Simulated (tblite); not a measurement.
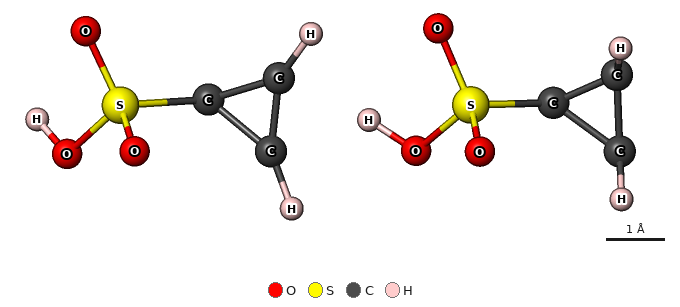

Two geometries of C3H3O3S (multiplicity 2), drawn at one scale. One is the start of a relaxation, the other its converged end. A ball-and-stick model, seen at a tilt.

Computed with tblite, GFN2-xTB geometry optimisation, gas phase. 

Question: Which of the two is the end point?

Answer: The left one is the relaxed one. The energy falls by 34.2 kcal/mol in 57 geometry steps. The atom that moves furthest after the best rigid fit is an H atom (0.66 Å). Largest moves by element: H 0.66 Å, C 0.38 Å, O 0.26 Å, S 0.20 Å. Near-neighbour distances that change, for instance: C–C 1.328 → 1.456 Å, C–C 1.413 → 1.323 Å, C–S 1.702 → 1.791 Å, H–O 0.986 → 0.959 Å. Bond angles that change, for instance: C–C–H 121.3° → 149.9°, C–C–H 120.9° → 147.2°, C–C–H 125.2° → 147.0°. Groups turn about O–S by about 35°. The run took 0.31 s on 1 thread of Arm Neoverse V1, with other jobs on the host.
